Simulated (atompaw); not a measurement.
**Pseudopotential generation for Au**

- system: gold (Au, Z = 79), core [Xe] 4f14, reference valence 5d10 6s1 6p0, valence charge 11.
- method: PAW (atompaw) potential, PBE, scalar-relativistic, made with atompaw 4.2.0.5

**Summary**

- outcome: generated, with a ghost state
- cutoffs needed: 40 Ry and 55 Ry (the cutoffs, on a coarse ladder, from which the occupation-weighted sum of valence levels, in a spherical-Bessel basis at the reference potential, stays within 10 and 1 mRy of its value at 400 Ry); ghost states and empty shells don't enter this sum
- ghost test: ghost state below the valence levels: s at -80.6 eV (spherical-Bessel basis up to 400 Ry, 20 bohr box)
- lowest eigenvalue of the overlap operator S in a Bessel basis (separate test): 0.17 (d channel)
- overlap eigenvalues printed by atompaw (projector basis): 0.025, 0.261, 0.616, 27.8, 48.2, 890
- share of each valence orbital outside the PAW sphere: 6s 40 %, 6p 83 %, 5d 6 %
- range over which the phases arctan(r u′/u) at the test radius agree within 0.05 rad (a looser test near the poles than one of phase shifts): s: over the whole range computed; p: up to about 4.6 Ry; d: over the whole range computed
- valence energy, all-electron and PAW: −774.8922 and −774.8922 Ry
- hardware: 1 CPU thread, shared host
- wall time: 7.2 s

**Notes**

The potential has a bound ghost state, so it can't be used as it stands.

**Input file**
```
Au 79
GGA-PBE scalarrelativistic loggrid 2001 logderivrange -3 5 201
6 6 5 4 0 0
6 0 1
6 1 0
0 0 0
c
c
c
c
c
v
c
c
c
c
v
c
c
v
c
2
2.95 2.90 2.45 1.44
y
1.45
n
y
3.1
n
y
-0.15
n
custom rrkj vanderbiltortho besselshape
bessel
0.95
0.95
2.95
2.95
2.95
2.95
```

The lines that ask for output files, and the closing END, are left off the end of the input.

Launched with:
```bash
atompaw < Au.input > Au.log
```

**Output**
```
 Completed calculations for Au (AE)

 Exchange-correlation type: GGA, Perdew-Burke-Ernzerhof

 Radial integration grid is logarithmic
 r0 =   8.6915222E-05 h =   6.8663025E-03   n =      2001 rmax =   8.0000000E+01

 Scalar relativistic calculation

 AEatom converged in  36 iterations
   nz     =  79.00
   delta  =       2.154608752020E-15

 All Electron Orbital energies:
  n  l      occupancy      energy
  1  0      2.0000000E+00 -5.9378521E+03
  2  0      2.0000000E+00 -1.0476448E+03
  3  0      2.0000000E+00 -2.4726992E+02
  4  0      2.0000000E+00 -5.3670024E+01
  5  0      2.0000000E+00 -7.9649805E+00
  6  0      1.0000000E+00 -4.2352027E-01
  2  1      6.0000000E+00 -9.0553555E+02
  3  1      6.0000000E+00 -2.0605964E+02
  4  1      6.0000000E+00 -4.0160219E+01
  5  1      6.0000000E+00 -4.3939233E+00
  6  1      0.0000000E+00 -5.6578727E-02
  3  2      1.0000000E+01 -1.6208668E+02
  4  2      1.0000000E+01 -2.3953048E+01
  5  2      1.0000000E+01 -5.0546820E-01
  4  3      1.4000000E+01 -5.9623463E+00

 Total energy
   Total                    :   -38023.74227563387831

 ---
 Completed calculations for Au (SC)

 Exchange-correlation type: GGA, Perdew-Burke-Ernzerhof

 Radial integration grid is logarithmic
 r0 =   8.6915222E-05 h =   6.8663025E-03   n =      2001 rmax =   8.0000000E+01

 Scalar relativistic calculation

 SCatom converged in   3 iterations
   nz     =  79.00
   delta  =       1.668144310222E-17

 Valence Electron Orbital energies:
  n  l      occupancy      energy
   6  0      1.0000000E+00 -4.2352028E-01
   6  1      0.0000000E+00 -5.6578725E-02
   5  2      1.0000000E+01 -5.0546820E-01

 Total energy
   Total                    :   -38023.74227563649765
   Valence                  :     -774.89218562132271

 PAW parameters:
       lmax =            2
         rc =    2.9629137661708871
        irc =         1521
   rc_shape =    2.9025035174280558
    rc_vloc =    2.4615150165543400
    rc_core =    1.4407739112278524
   Vloc: truncated form - Vps(r)=A.sin(qr)/r for r<rc
   Projector type: RRKJ pseudization + Vanderbilt ortho.
   Bessel compensation charge shape zeroed at   2.9025E+00

 Number of basis functions     6
 No.   n  nodes  l      Energy         Cp coeff         Occ
  1    6    5    0   -0.4235203E+00 -0.7997629E+02  0.1000000E+01
  2  999    6    0    0.1450000E+01 -0.7463012E+01  0.0000000E+00
  3    6    4    1   -0.5657872E-01  0.3706882E+02  0.0000000E+00
  4  999    5    1    0.3100000E+01  0.5616914E+00  0.0000000E+00
  5    5    2    2   -0.5054682E+00 -0.4708333E+01  0.1000000E+02
  6  999    3    2   -0.1500000E+00 -0.9309852E-01  0.0000000E+00

 Eigenvalues of overlap operator (in the basis of projectors):
    1        2.50097950E-02
    2        2.61376636E-01
    3        6.15642279E-01
    4        2.77529152E+01
    5        4.82278055E+01
    6        8.89607721E+02

 Orbital leakage outside PAW augmentation regions
   orb  is_core?  %out_of_sphere
   1 0    T           0.00
   2 0    T           0.00
   3 0    T           0.00
   4 0    T           0.00
   5 0    T           0.00
   6 0    F          39.77
   2 1    T           0.00
   3 1    T           0.00
   4 1    T           0.00
   5 1    T           0.04
   6 1    F          83.34
   3 2    T           0.00
   4 2    T           0.00
   5 2    F           5.54
   4 3    T           0.00

 Summary of PAW energies
   Total valence energy     :   -774.89219416557341
   Smooth energy            :     -3.24758955136777
   One center               :   -771.64460461420560
   Smooth kinetic           :     10.32800147004431
   Vloc energy              :      0.34149990192138
   Smooth exch-corr         :    -15.10058545106590
   One-center xc            :   -709.46376109107837
```

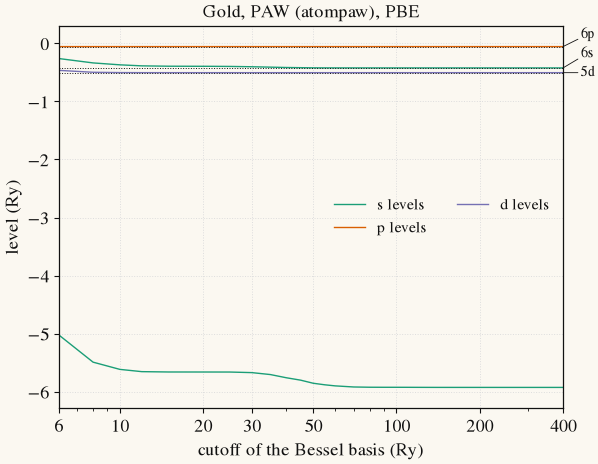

The pseudo-atom Hamiltonian at the reference potential is diagonalised in spherical Bessel functions (20 bohr box) up to the cutoff. Curves: the lowest levels of each channel that holds a bound state. Dotted lines: the all-electron valence levels.

- Ghost states: ghost state below the valence levels: s at -80.6 eV. A ghost is a state of the pseudo-atom that lies below a valence level of its channel, or is bound in a channel without one, and matches no all-electron valence level; bound levels above the valence ones can be real empty states. In Ry: s -5.93.
- All-electron valence levels: 6s: -0.42 Ry; 6p: -0.06 Ry; 5d: -0.51 Ry.
- Onset of the ghost: the lowest s curve lies clearly below the lowest valence level of its channel already at the lowest cutoff, 6 Ry, and ends at -5.93 Ry.

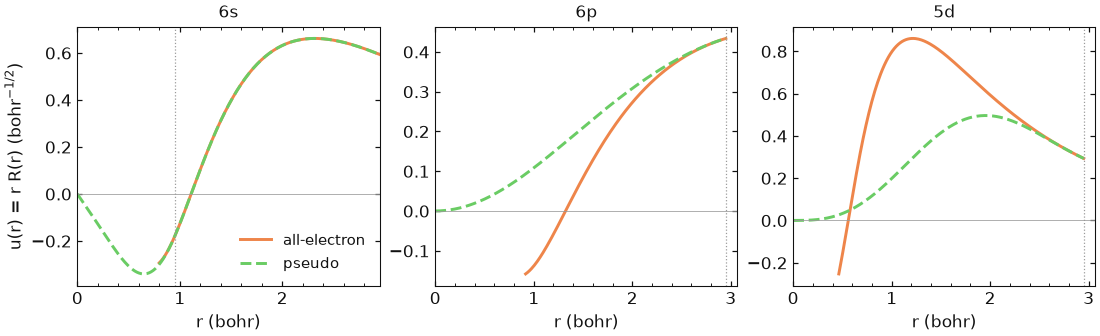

Pseudo-waves (dashed) against the all-electron radial functions (solid). Dotted lines mark the matching radii. The innermost oscillations of some all-electron curves aren't drawn. Pseudo-waves: 6s has a node at about 1.1 bohr; 6p has no node; 5d has no node. The node in 6s is a flaw: the lowest valence state of a channel should be nodeless, and the radius lies inside the outermost all-electron node (6s 0.95 bohr against 1.11).

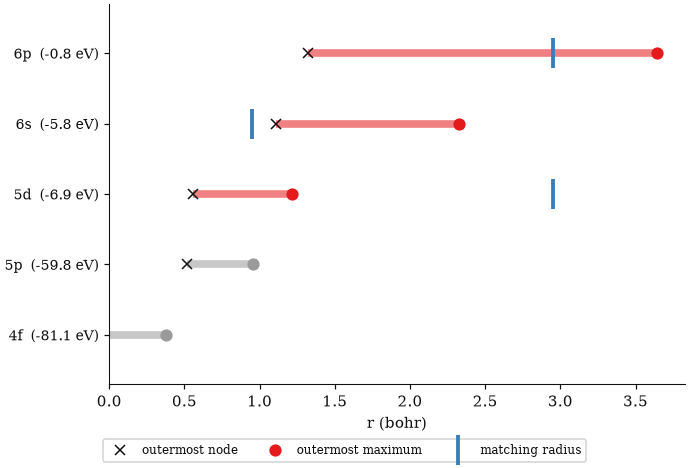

Outer shells of the all-electron reference atom: each bar runs from the outermost node (or the nucleus) to the outermost maximum of u(r); the tick is the radius chosen for the pseudo-wave. Shells without a tick have no pseudo-wave of their own. Levels, nodes and maxima are from ld1.x, scalar-relativistic.

- Radii against the shells: 5d: 2.95 bohr, outside the maximum; 6s: 0.95 bohr, inside the outermost node; 6p: 2.95 bohr, between node and maximum.

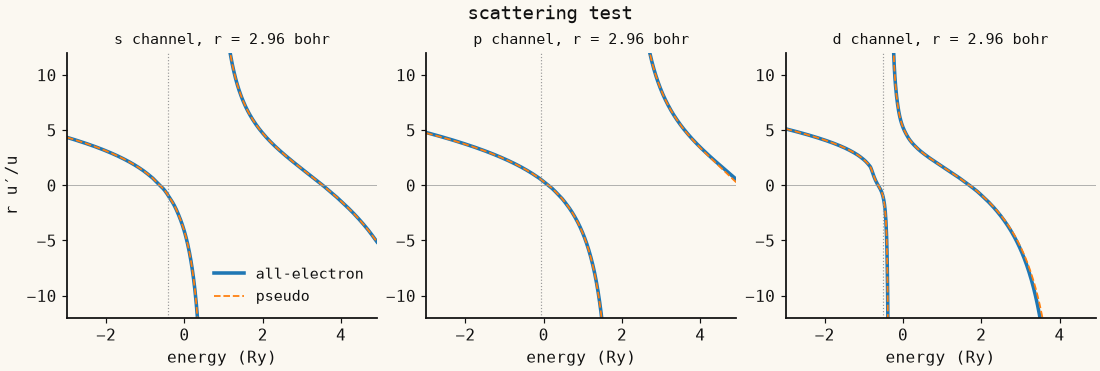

Logarithmic derivatives r u′/u at the test radius against energy, all-electron atom (solid) and pseudo-atom (dashed). Here u = r R(r). The dotted line marks the reference energy of the channel.

- Zeros of the logarithmic derivative: s: all-electron -0.6 and 3.5 Ry, pseudo -0.6 and 3.5 Ry; p: all-electron 0.1 Ry, pseudo 0.1 Ry; d: all-electron -0.6 and 1.7 Ry, pseudo -0.6 and 1.7 Ry.
- Ghost states: the plot shows none: pseudo and all-electron curves have the same branches in all channels drawn. The separate test gives: ghost state below the valence levels: s at -80.6 eV. The bound ghosts lie below the range of the plot.
